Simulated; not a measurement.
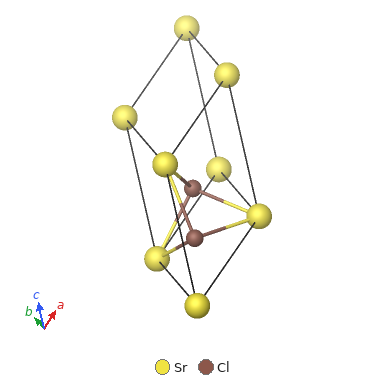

System: SrCl₂, space group R3m (No. 160) (cell built by us, not taken from a database). The picture shows the cell.

Input of the run:
```
crystal:
  lattice:
    - [2.0857427849, 1.2042041583, 6.1350435873]
    - [-2.0857427849, 1.2042041583, 6.1350435873]
    - [0.0, -2.4084083167, 6.1350435873]
  atoms:
    - { symbol: Sr, position: [0.000201397, 0.000201397, 0.000201397] }
    - { symbol: Cl, position: [0.4227726941, 0.4227726941, 0.4227726941] }
    - { symbol: Cl, position: [0.2436925755, 0.2436925755, 0.2436925755] }
kpoints:
  mp_grid: { grid: [6, 6, 6] }
hamiltonian:
  xc: pbe
scf:
  occupations: { method: fixed }
dielectric: {}
```

Command:
```bash
dft run input.yaml --threads 2 --pin off --max-ram 2211MiB --backend cpu --events-out ev --progress --plain --runs-dir out
```

Method: Born effective charges by linear response at the zone centre, in units of the proton charge, Cartesian axes of the given cell; DFT, PBE, plane waves, PAW. Level: PBE, no spin polarisation.

- periodic directions: 3
- potentials: PAW
- wave cutoff: 420 eV
- k mesh: 6×6×6

Describe the result: the mean Born effective charge of each atom. The cases: Sr; Cl 1; Cl 2.

The largest in size is that of Sr, 2.20 e, and the charges add up to 0.00 e. Sr is the most anisotropic: its diagonal components run from 1.94 to 2.33 e. The Born charge xx, in e, is 2.325 for Sr, −1.169 for Cl 1 and −1.157 for Cl 2. The Born charge zz, in e, is 1.939 for Sr, −0.956 for Cl 1 and −0.983 for Cl 2.

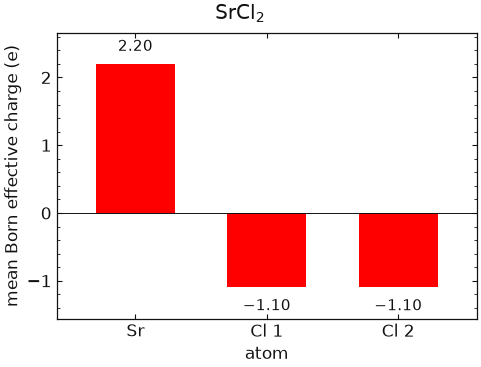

Time and hardware: the run behind this (3 atoms in its input) took 43 s of wall time on 2 threads of Arm Neoverse V1, with a peak memory of 0.67 GiB. The host was shared, so the time is rough. The program was a development build.
